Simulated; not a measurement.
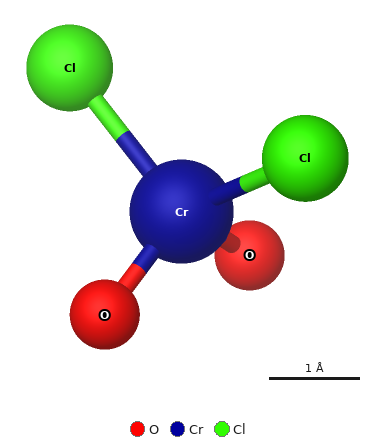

Figure 1. The starting structure (ball-and-stick view, seen at a tilt). Sticks mark near contacts.

## CrCl2O2: geometry relaxation

CrCl2O2, SMILES [O]=[Cr](=[O])([Cl])[Cl], computed with HF/STO-3G, RHF.

The geometry comes from this level: PBE0-D4/def2-TZVP. Figures and captions count atoms from 1; the log counts them from 0 in places.

**Output**
```
The last accepted step is kept in runs//last_step.txt (removed where the run ends without a failure and the disk answers)
Functional definition: HF
  name "HF"
  exchange = exact_x
  correlation = 0
654 factors; integrals over basis functions are off by at most 1.1e-4 eV
mean field evaluation 1: about -56803.6699 eV, gradient 1.2e2 eV
mean field evaluation 2: about -56803.7439 eV, gradient 1.2e2 eV
mean field evaluation 4: about -56847.2614 eV, gradient 5.4e1 eV
mean field evaluation 8: about -56853.6114 eV, gradient 9.0e-1 eV
mean field evaluation 16: about -56853.6140 eV, gradient 2.6e-5 eV
mean field evaluation 32: about -56840.2990 eV, gradient 3.3e1 eV
mean field evaluation 64: about -56785.4084 eV, gradient 1.8e2 eV
mean field evaluation 96: about -56821.0173 eV, gradient 4.6e1 eV
mean field -56853.61396779 eV, -2089.3317765527 hartree, gradient 2.6e-5 eV, S^2 0.000000; 1 other end points of the search recorded, 0 dependent functions left out
the calculation of the forces begins
reference -56853.61396779 eV, -2089.3317765527 hartree; 37, 37 occupied and 9, 9 virtual orbitals, 654 factors
relax step   1: F+E_penalty+E_count = -56853.61396779 eV  Δ(F+E_penalty+E_count) = +0.000e0 eV  max|allowed force component| = 1.051e1 eV/Å  Δτ_max = 0.0000 Å  (173 SCF iters, accepted)
these checks for a lower state are left out or cut short: starts, cluster_reference, orbital_swaps, neighbouring_geometries, increment
654 factors; integrals over basis functions are off by at most 1.0e-4 eV
mean field -56854.91481717 eV, -2089.3795818856 hartree, gradient 1.9e-5 eV, S^2 0.000000; 0 other end points of the search recorded, 0 dependent functions left out
the calculation of the forces begins
reference -56854.91481717 eV, -2089.3795818856 hartree; 37, 37 occupied and 9, 9 virtual orbitals, 654 factors
relax step   2: F+E_penalty+E_count = -56854.91481717 eV  Δ(F+E_penalty+E_count) = -1.301e0 eV  max|allowed force component| = 1.143e0 eV/Å  Δτ_max = 0.0882 Å  (45 SCF iters, accepted)
these checks for a lower state are left out or cut short: starts, cluster_reference, orbital_swaps, neighbouring_geometries, increment
654 factors; integrals over basis functions are off by at most 1.0e-4 eV
mean field evaluation 128: about -56854.7869 eV, gradient 2.6e0 eV
mean field -56854.94982154 eV, -2089.3808682726 hartree, gradient 2.5e-5 eV, S^2 0.000000; 0 other end points of the search recorded, 0 dependent functions left out
the calculation of the forces begins
reference -56854.94982154 eV, -2089.3808682726 hartree; 37, 37 occupied and 9, 9 virtual orbitals, 654 factors
relax step   3: F+E_penalty+E_count = -56854.94982154 eV  Δ(F+E_penalty+E_count) = -3.500e-2 eV  max|allowed force component| = 4.891e-1 eV/Å  Δτ_max = 0.0417 Å  (39 SCF iters, accepted)
these checks for a lower state are left out or cut short: starts, cluster_reference, orbital_swaps, neighbouring_geometries, increment
654 factors; integrals over basis functions are off by at most 1.0e-4 eV
mean field -56854.95387256 eV, -2089.3810171446 hartree, gradient 1.5e-5 eV, S^2 0.000000; 0 other end points of the search recorded, 0 dependent functions left out
the calculation of the forces begins
reference -56854.95387256 eV, -2089.3810171446 hartree; 37, 37 occupied and 9, 9 virtual orbitals, 654 factors
relax step   4: F+E_penalty+E_count = -56854.95387256 eV  Δ(F+E_penalty+E_count) = -4.051e-3 eV  max|allowed force component| = 2.544e-1 eV/Å  Δτ_max = 0.0072 Å  (39 SCF iters, accepted)
these checks for a lower state are left out or cut short: starts, cluster_reference, orbital_swaps, neighbouring_geometries, increment
654 factors; integrals over basis functions are off by at most 1.1e-4 eV
mean field -56854.95592299 eV, -2089.3810924966 hartree, gradient 1.5e-5 eV, S^2 0.000000; 0 other end points of the search recorded, 0 dependent functions left out
the calculation of the forces begins
reference -56854.95592299 eV, -2089.3810924966 hartree; 37, 37 occupied and 9, 9 virtual orbitals, 654 factors
relax step   5: F+E_penalty+E_count = -56854.95592299 eV  Δ(F+E_penalty+E_count) = -2.050e-3 eV  max|allowed force component| = 1.254e-2 eV/Å  Δτ_max = 0.0072 Å  (39 SCF iters, accepted)
these checks for a lower state are left out or cut short: starts, cluster_reference, orbital_swaps, neighbouring_geometries, increment
654 factors; integrals over basis functions are off by at most 1.1e-4 eV
mean field -56854.95593063 eV, -2089.3810927775 hartree, gradient 1.9e-5 eV, S^2 0.000000; 0 other end points of the search recorded, 0 dependent functions left out
the calculation of the forces begins
reference -56854.95593063 eV, -2089.3810927775 hartree; 37, 37 occupied and 9, 9 virtual orbitals, 654 factors
relax step   6: F+E_penalty+E_count = -56854.95593063 eV  Δ(F+E_penalty+E_count) = -7.642e-6 eV  max|allowed force component| = 4.659e-3 eV/Å  Δτ_max = 0.0015 Å  (40 SCF iters, accepted)
these checks for a lower state are left out or cut short: starts, cluster_reference, orbital_swaps, neighbouring_geometries, increment
654 factors; integrals over basis functions are off by at most 1.1e-4 eV
mean field evaluation 160: about -56854.8186 eV, gradient 3.4e-1 eV
mean field -56854.95593122 eV, -2089.3810927991 hartree, gradient 2.4e-5 eV, S^2 0.000000; 0 other end points of the search recorded, 0 dependent functions left out
the calculation of the forces begins
reference -56854.95593122 eV, -2089.3810927991 hartree; 37, 37 occupied and 9, 9 virtual orbitals, 654 factors
relax step   7: F+E_penalty+E_count = -56854.95593122 eV  Δ(F+E_penalty+E_count) = -5.899e-7 eV  max|allowed force component| = 5.644e-5 eV/Å  Δτ_max = 0.0003 Å  (40 SCF iters, accepted)
654 factors; integrals over basis functions are off by at most 1.1e-4 eV
mean field evaluation 192: about -56838.4614 eV, gradient 6.3e1 eV
mean field evaluation 224: about -56825.0245 eV, gradient 8.2e1 eV
mean field evaluation 256: about -56849.4403 eV, gradient 1.8e1 eV
mean field evaluation 288: about -56854.9558 eV, gradient 9.1e-2 eV
```

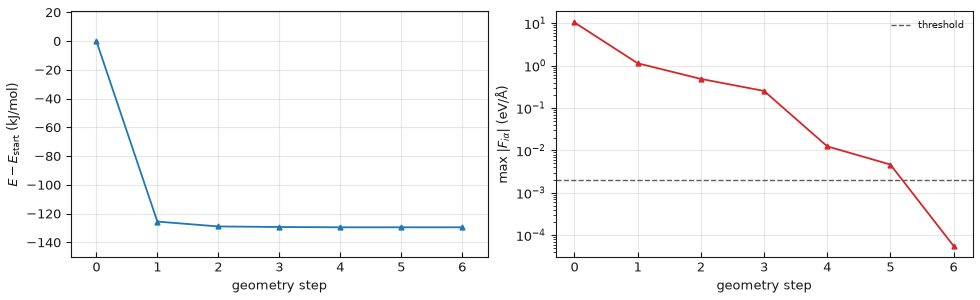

Figure 2. Progress of the relaxation, step by step (the first geometry is step 0 here and step 1 in the log).

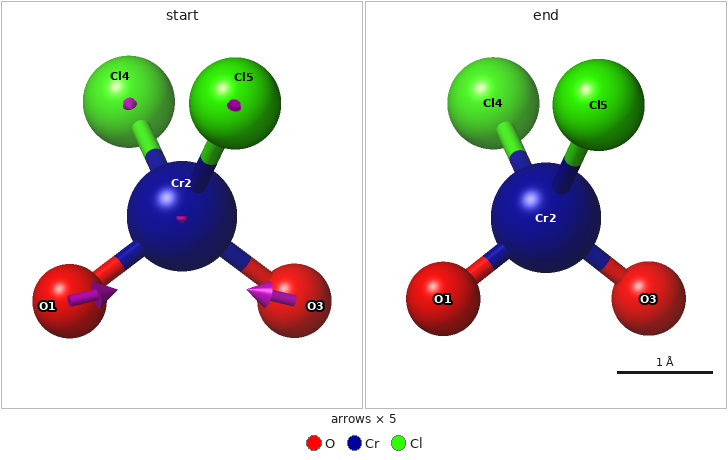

Figure 3. Before (left) and after (right) the relaxation, at one scale (ball-and-stick view, seen at an oblique angle). The pink arrows give the displacements, magnified 5 times. The energy falls by 129.5 kJ/mol in 6 geometry steps. The largest force component goes from 11 to under 0.0001 eV/Å. The largest moves after the best rigid fit, 0.11 Å, are those of O1 and O3. Largest moves by element: O 0.11 Å, Cl 0.02 Å, Cr 0.02 Å. Distances before and after: Cr2–O3 1.536 → 1.425 Å, Cr2–Cl4 2.104 → 2.091 Å. Among the angles that change: O1–Cr2–O3 109.0° → 106.6°. (Atoms are counted from 1 in the order of the input.)

```
mean field -56854.95593122 eV, -2089.3810927991 hartree, gradient 2.7e-5 eV, S^2 0.000000; 2 other end points of the search recorded, 0 dependent functions left out
the calculation of the forces begins
reference -56854.95593122 eV, -2089.3810927991 hartree; 37, 37 occupied and 9, 9 virtual orbitals, 654 factors
Total energy: -56854.95593122 eV, -2089.3810927991 hartree
Atom 0 at     0.383168    -0.077248     1.460244 Å, force     0.000017    -0.000017     0.000007 eV/Å
Atom 1 at     0.089147    -0.081890     0.065581 Å, force    -0.000056     0.000052    -0.000041 eV/Å
Atom 2 at     0.898478    -1.100074    -0.517377 Å, force     0.000015    -0.000012     0.000017 eV/Å
Atom 3 at    -1.933443    -0.515265    -0.237304 Å, force     0.000034     0.000009     0.000004 eV/Å
Atom 4 at     0.562640     1.774477    -0.771154 Å, force    -0.000010    -0.000031     0.000013 eV/Å
Dipole moment:     0.274976    -0.252592     0.202292 e Å
```

**Trajectory as extended XYZ (Å, eV, eV/Å), 7 frames, from step=1 to step=7**
```
5
Properties=species:S:1:pos:R:3:forces:R:3 step=1 energy=-56853.61397
O     0.3746   -0.0435    1.5650   -1.9739  -0.2982 -10.5084
Cr    0.0787   -0.0723    0.0579    7.3819  -6.7811   5.4302
O     0.9385   -1.1627   -0.5990   -5.9346   7.5630   4.6909
Cl   -1.9562   -0.5169   -0.2424    0.7814   0.2334   0.0829
Cl    0.5645    1.7953   -0.7815   -0.2548  -0.7171   0.3045
5
Properties=species:S:1:pos:R:3:forces:R:3 step=2 energy=-56854.91482
O     0.3736   -0.0625    1.4789    0.0416  -0.3119  -1.1431
Cr    0.0958   -0.0880    0.0705    0.8496  -0.7802   0.6246
O     0.9002   -1.1076   -0.5418   -0.4719   0.7071   0.8268
Cl   -1.9050   -0.4902   -0.2429   -0.6165  -0.1808  -0.0672
Cl    0.5353    1.7484   -0.7648    0.1973   0.5657  -0.2412
5
Properties=species:S:1:pos:R:3:forces:R:3 step=3 energy=-56854.94982
O     0.3744   -0.0669    1.4638    0.2519  -0.2309   0.1876
Cr    0.0925   -0.0850    0.0680   -0.4891   0.4493  -0.3598
O     0.8941   -1.0984   -0.5306    0.2529  -0.2329   0.1838
Cl   -1.9306   -0.5216   -0.2333    0.0130   0.0263  -0.0102
Cl    0.5696    1.7718   -0.7680   -0.0287  -0.0119  -0.0013
5
Properties=species:S:1:pos:R:3:forces:R:3 step=4 energy=-56854.95387
O     0.3793   -0.0722    1.4640    0.1278  -0.1350   0.0185
Cr    0.0924   -0.0849    0.0680   -0.2544   0.2337  -0.1871
O     0.8975   -1.1007   -0.5247    0.0948  -0.0694   0.1452
Cl   -1.9322   -0.5156   -0.2368    0.0410   0.0084   0.0063
Cl    0.5630    1.7733   -0.7705   -0.0092  -0.0377   0.0171
5
Properties=species:S:1:pos:R:3:forces:R:3 step=5 energy=-56854.95592
O     0.3829   -0.0770    1.4600   -0.0030   0.0010  -0.0095
Cr    0.0888   -0.0815    0.0653    0.0125  -0.0115   0.0092
O     0.8982   -1.0998   -0.5175   -0.0062   0.0074   0.0028
Cl   -1.9337   -0.5163   -0.2368    0.0013   0.0043  -0.0019
Cl    0.5638    1.7747   -0.7710   -0.0047  -0.0012  -0.0006
5
Properties=species:S:1:pos:R:3:forces:R:3 step=6 energy=-56854.95593
O     0.3833   -0.0773    1.4603    0.0006   0.0005   0.0047
Cr    0.0892   -0.0820    0.0656   -0.0043   0.0039  -0.0032
O     0.8985   -1.1001   -0.5173    0.0024  -0.0032  -0.0025
Cl   -1.9334   -0.5150   -0.2374    0.0003  -0.0009   0.0006
Cl    0.5624    1.7745   -0.7712    0.0010  -0.0003   0.0004
5
Properties=species:S:1:pos:R:3:forces:R:3 step=7 energy=-56854.95593
O     0.3832   -0.0772    1.4602    0.0000   0.0000   0.0000
Cr    0.0891   -0.0819    0.0656   -0.0001   0.0001   0.0000
O     0.8985   -1.1001   -0.5174    0.0000   0.0000   0.0000
Cl   -1.9334   -0.5153   -0.2373    0.0000   0.0000   0.0000
Cl    0.5626    1.7745   -0.7712    0.0000   0.0000   0.0000
```

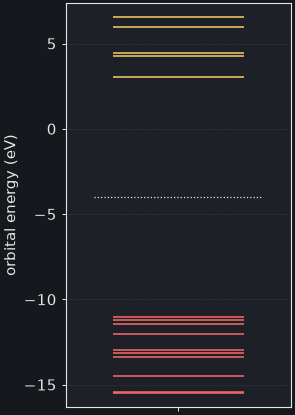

Figure 4. Orbital energies near the frontier; the dotted line parts filled from empty levels, and levels within 0.02 eV of each other stand side by side. Highest filled −11.04 eV, lowest empty 3.06 eV, 14.10 eV apart.

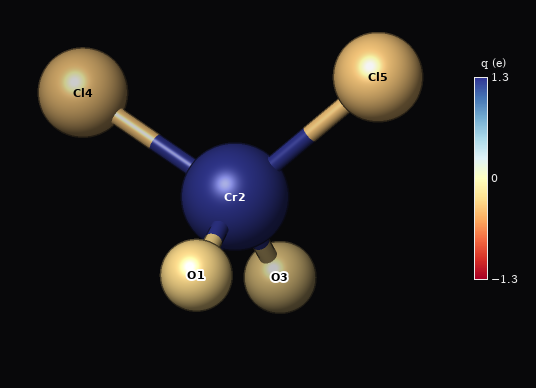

Figure 5. Mulliken charges, as the colour of each atom (ball-and-stick view, seen at a tilt; atoms are numbered from 1 in the order of the input). By element: O −0.28, Cr +1.28 and Cl −0.36 e.

This output came from the following input.

**Input file**
```yaml
crystal:
  periodic: [false, false, false]
  atoms:
    - {symbol: O, position_ang: [0.374570, -0.043450, 1.565000]}
    - {symbol: Cr, position_ang: [0.078670, -0.072270, 0.057880]}
    - {symbol: O, position_ang: [0.938460, -1.162700, -0.599050]}
    - {symbol: Cl, position_ang: [-1.956170, -0.516920, -0.242370]}
    - {symbol: Cl, position_ang: [0.564460, 1.795340, -0.781470]}
basis:
  gaussian:
    orbitals: STO-3G
hamiltonian:
  xc: hf
relax:
  f_tol: 0.002
output: {orbitals: {seedname: orbitals}}
```

Launch command:
```bash
dft run in.yaml --threads 1 --pin off --max-ram 3480MiB --events-out events.jsonl --progress --plain --runs-dir runs
```

**Key numbers**

| quantity | value |
| --- | --- |
| outcome | converged |
| total energy | −2089.381093 hartree |
| basis functions | 46 |
| largest force | 0.000 eV/Å |
| SCF solution under orbital rotations | stable |
| HOMO | −11.04 eV |
| LUMO | 3.06 eV |
| dipole moment | 2.04 D |
| hardware | 1 thread of Arm Neoverse V2, 24 GiB of memory available, shared host |
| wall time | 9.3 s |
| peak memory | 0.11 GiB |
